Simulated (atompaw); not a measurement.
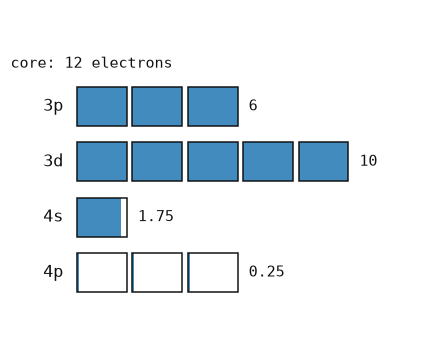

**Figure 1.** The valence shells of the reference configuration: a box for each of the 2l + 1 orbitals, shaded by the share of the shell that is filled, with the electron count at the right.

**Pseudopotential generation for Zn**

Zinc (Zn, Z = 30), core [Ne] 3s2, reference valence 3p6 3d10 4s1.75 4p0.25, valence charge 18. Computed at this level: PAW (atompaw) potential, LDA (PW92), scalar-relativistic, made with atompaw 4.2.0.5.

## Input file
```
Zn 30
LDA-PW scalarrelativistic loggrid 1500 logderivrange -8 5 326
4 4 3 0 0 0
4 0 1.75
4 1 0.25
0 0 0
c
c
c
v
c
v
v
v
2
1.75 1.55 1.40 1.65
y
2.1
n
n
y
-0.4
n
custom rrkj vanderbiltortho sinc
3 0.5 troulliermartins
1.75
1.75
0.95
1.75
1.75
1.75
```

The lines that ask for output files, and the closing END, are left off the end of the input.

Hardware: 1 CPU thread, shared host.

Launched with:
```bash
atompaw < Zn.input > Zn.log
```

## Log
```
 Completed calculations for Zn (AE)

 Exchange-correlation type: LDA, Perdew-Wang correlation

 Radial integration grid is logarithmic
 r0 =   2.7940573E-04 h =   8.3821719E-03   n =      1500 rmax =   8.0000000E+01

 Scalar relativistic calculation

 AEatom converged in  45 iterations
   nz     =  30.00
   delta  =       6.785163393818E-16

 All Electron Orbital energies:
  n  l      occupancy      energy
  1  0      2.0000000E+00 -6.9881125E+02
  2  0      2.0000000E+00 -8.5019335E+01
  3  0      2.0000000E+00 -9.4981706E+00
  4  0      1.7500000E+00 -4.8644381E-01
  2  1      6.0000000E+00 -7.3794757E+01
  3  1      6.0000000E+00 -6.1641008E+00
  4  1      2.5000000E-01 -1.1320672E-01
  3  2      1.0000000E+01 -8.0970333E-01

 Total energy
   Total                    :    -3586.54800450002494

 ---
 Completed calculations for Zn (SC)

 Exchange-correlation type: LDA, Perdew-Wang correlation

 Radial integration grid is logarithmic
 r0 =   2.7940573E-04 h =   8.3821719E-03   n =      1500 rmax =   8.0000000E+01

 Scalar relativistic calculation

 SCatom converged in   4 iterations
   nz     =  30.00
   delta  =       7.277900221877E-17

 Valence Electron Orbital energies:
  n  l      occupancy      energy
   4  0      1.7500000E+00 -4.8644381E-01
   3  1      6.0000000E+00 -6.1641008E+00
   4  1      2.5000000E-01 -1.1320672E-01
   3  2      1.0000000E+01 -8.0970333E-01

 Total energy
   Total                    :    -3586.54800450198036
   Valence                  :     -446.53576233059920

 PAW parameters:
       lmax =            2
         rc =    1.7499725042106897
        irc =         1044
   rc_shape =    1.5561732900924636
    rc_vloc =    1.4072321004069988
    rc_core =    1.6502309103830526
   Vloc: Norm-conserving Troullier-Martins with l= 3;e=   5.0000E-01
   Projector type: RRKJ pseudization + Vanderbilt ortho.
   Sinc^2 compensation charge shape zeroed at   1.5562E+00

 Number of basis functions     6
 No.   n  nodes  l      Energy         Cp coeff         Occ
  1    4    3    0   -0.4864438E+00  0.8781927E+02  0.1750000E+01
  2  999    4    0    0.2100000E+01  0.8238407E+01  0.0000000E+00
  3    3    1    1   -0.6164101E+01 -0.4429532E+00  0.6000000E+01
  4    4    2    1   -0.1132067E+00  0.1171988E+02  0.2500000E+00
  5    3    0    2   -0.8097033E+00 -0.1422338E+02  0.1000000E+02
  6  999    1    2   -0.4000000E+00 -0.1500518E-02  0.0000000E+00

 Eigenvalues of overlap operator (in the basis of projectors):
    1        3.81927247E-03
    2        4.81419730E-01
    3        5.39210316E-01
    4        1.13787091E+02
    5        4.28472321E+02
    6        1.27423517E+03

 Orbital leakage outside PAW augmentation regions
   orb  is_core?  %out_of_sphere
   1 0    T          -0.00
   2 0    T           0.00
   3 0    T           0.19
   4 0    F          79.63
   2 1    T           0.00
   3 1    F           0.55
   4 1    F          94.48
   3 2    F           7.60

 Summary of PAW energies
   Total valence energy     :   -446.53578909615845
   Smooth energy            :     34.66887028254116
   One center               :   -481.20465937869960
   Smooth kinetic           :     85.46951726944165
   Vloc energy              :    -43.83588011648075
   Smooth exch-corr         :    -15.36744295086367
   One-center xc            :   -122.12408844072093
```

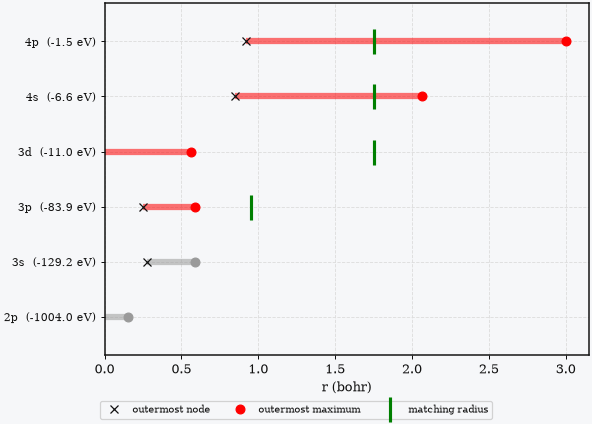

**Figure 2.** Outer shells of the all-electron reference atom: each bar runs from the outermost node (or the nucleus) to the outermost maximum of u(r); the tick is the radius chosen for the pseudo-wave. Shells without a tick have no pseudo-wave of their own. Levels, nodes and maxima are from ld1.x, scalar-relativistic.

- Radii against the shells: 3p: 0.95 bohr, outside the maximum; 3d: 1.75 bohr, outside the maximum; 4s: 1.75 bohr, between node and maximum; 4p: 1.75 bohr, between node and maximum.

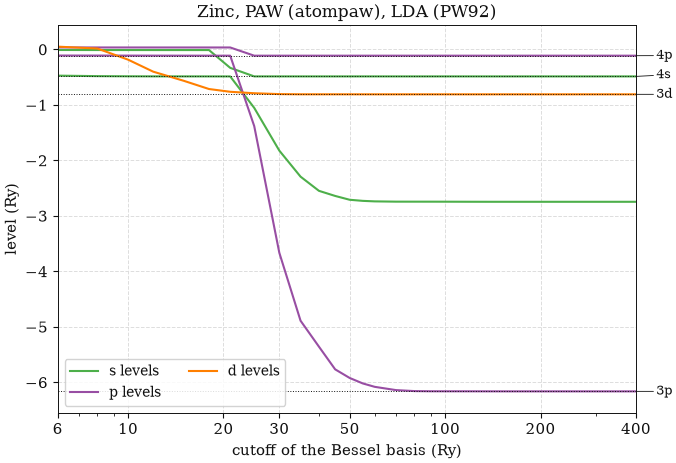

**Figure 3.** The pseudo-atom Hamiltonian at the reference potential is diagonalised in spherical Bessel functions (20 bohr box) up to the cutoff. Curves: the lowest levels of each channel that holds a bound state. Dotted lines: the all-electron valence levels.

- Ghost states: ghost state below the valence levels: s at -37.4 eV. A ghost is a state of the pseudo-atom that lies below a valence level of its channel, or is bound in a channel without one, and matches no all-electron valence level; bound levels above the valence ones can be real empty states. In Ry: s -2.75.
- Onset of the ghost: the lowest s curve lies clearly below the lowest valence level of its channel from about 25 Ry on and ends at -2.75 Ry.
- All-electron valence levels: 4s: -0.49 Ry; 3p: -6.2 Ry; 4p: -0.11 Ry; 3d: -0.81 Ry.

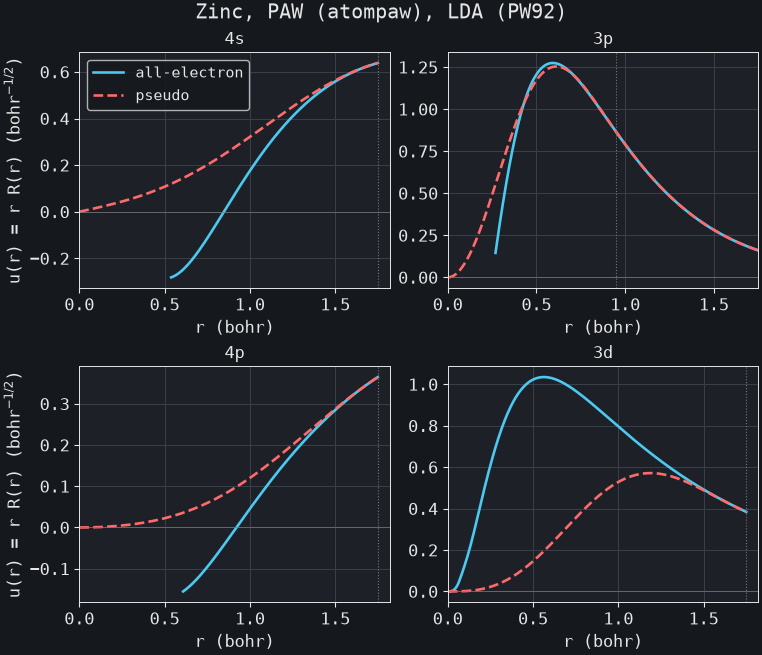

**Figure 4.** Pseudo-waves (dashed) against the all-electron radial functions (solid). Dotted lines mark the matching radii. The innermost oscillations of some all-electron curves aren't drawn. Pseudo-waves: 4s has no node; 3p has no node; 4p has no node; 3d has no node. 4p has no node although a lower shell of the same l is in the valence; a PAW or ultrasoft set allows that, since orthogonality runs through the overlap operator.

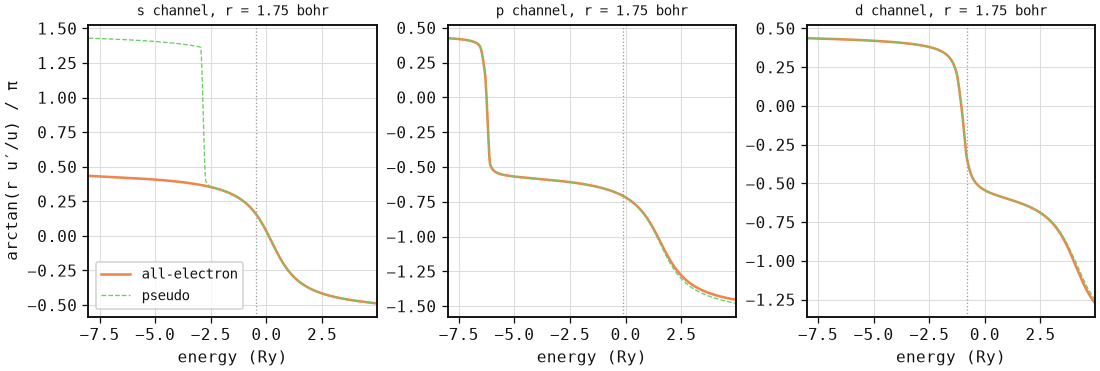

**Figure 5.** Unwrapped phase arctan(r u′/u) in units of π against energy, all-electron (solid) and pseudo (dashed); the pseudo phase is matched to the all-electron one at the reference energy. Here u = r R(r). A near-vertical step is a level narrower than the spacing of the points behind the curves. The dotted line marks the reference energy of the channel.

- Ghost states: Going away from the reference energies, the phases part by more than π/2 in: s at about -2.8 Ry (below its reference energy, pseudo phase higher, at the flagged ghost). Such a step is either a state that only one of the two atoms has or an ordinary level shifted in energy. The separate test gives: ghost state below the valence levels: s at -37.4 eV.
- First channel to depart above its reference energy: the p channel: its phase error passes 0.05 rad 1.7 Ry above its reference energy, against 4.5 Ry for d.
- Range over which the phases agree within 0.05 rad: s: from about -2.7 Ry upwards; p: up to about 1.6 Ry; d: up to about 3.7 Ry.

## Summary

- outcome: generated, with a ghost state
- cutoffs needed: 100 Ry and 160 Ry (the cutoffs, on a coarse ladder, from which the occupation-weighted sum of valence levels, in a spherical-Bessel basis at the reference potential, stays within 10 and 1 mRy of its value at 400 Ry); ghost states and empty shells don't enter this sum
- ghost test: ghost state below the valence levels: s at -37.4 eV (spherical-Bessel basis up to 400 Ry, 20 bohr box)
- lowest eigenvalue of the overlap operator S in a Bessel basis (separate test): 0.45 (s channel)
- overlap eigenvalues printed by atompaw (projector basis): 0.00382, 0.481, 0.539, 114, 428, 1.27e+03
- share of each valence orbital outside the PAW sphere: 4s 80 %, 3p 1 %, 4p 94 %, 3d 8 %
- range over which the phases arctan(r u′/u) at the test radius agree within 0.05 rad (a looser test near the poles than one of phase shifts): s: from about -2.7 Ry upwards; p: up to about 1.6 Ry; d: up to about 3.7 Ry
- valence energy, all-electron and PAW: −446.5358 and −446.5358 Ry
- wall time: 8.8 s

## Notes

The potential has a bound ghost state, so it can't be used as it stands.
